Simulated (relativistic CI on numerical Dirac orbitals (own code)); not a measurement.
## Tc⁴⁺: relativistic CI calculation

Tc⁴⁺. Computed at this level: Dirac-Coulomb-Breit CI, KLI orbitals optimised for each configuration, model QED (radiative potential, 1s self-energy scaled to tabulated hydrogen-like ionisation energies), valence Slater integrals scaled by 0.8, multiplet model of photoemission in the sudden approximation in a parametric crystal field (relativistic CI on numerical Dirac orbitals, in-house).

### Key numbers

```tsv
quantity	value
outcome	converged
hardware	1 CPU thread, shared host
CPU time	1.6 s
```

### Notes

To bear in mind: free-ion energies without screening by ligands, so binding energies differ from solids by tens of eV.

### Input
```
atom Tc  Z=43  charge=4  electrons=39
nucleus A=97  rms_radius_fm=4.4112
hamiltonian dirac-coulomb  breit=on  qed=on  c_scale=1
orbitals kli  potential=per-configuration
slater_scale 0.8
correlation none
mixing on
configurations
  [Kr] 4d3
  [Ar] 3d9 4s2 4p6 4d3
end
photoemission 3d T=80 lorentz=0.3 gauss=0.5
crystal_field D4h 10Dq=38250 Ds=3000 Dt=290
```

The program writes its results to a structured record and prints no log; tables and figures of this report are taken from that record.

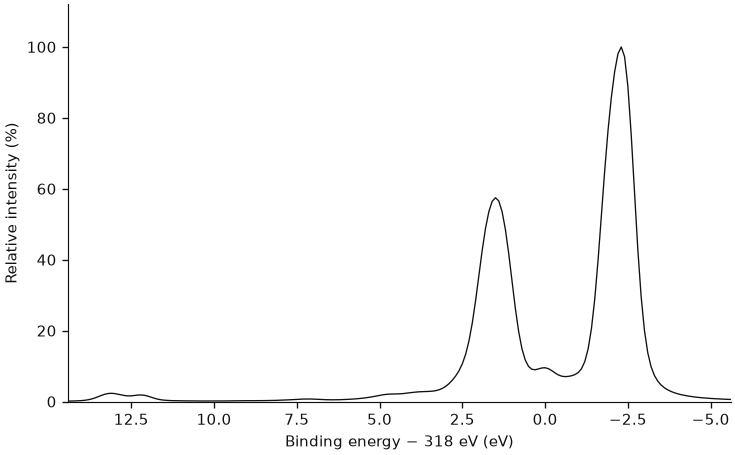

Fig. 1: 3d photoemission of Tc⁴⁺, [Kr] 4d³, in a field of D4h symmetry with 10Dq = 38,250, Ds = 3,000, Dt = 290 cm⁻¹. Multiplet model: relativistic Dirac–Coulomb–Breit theory, one configuration a step, Slater integrals scaled by 0.8, 80 K, Voigt broadening (Lorentzian 0.3 eV, Gaussian 0.5 eV full widths), computed with a radial Dirac CI code. The main maxima lie at 315.7 eV (100) and 319.5 eV (58), heights in % of the largest; the centroid is at 317.6 eV. The ground state has S = 1.50.
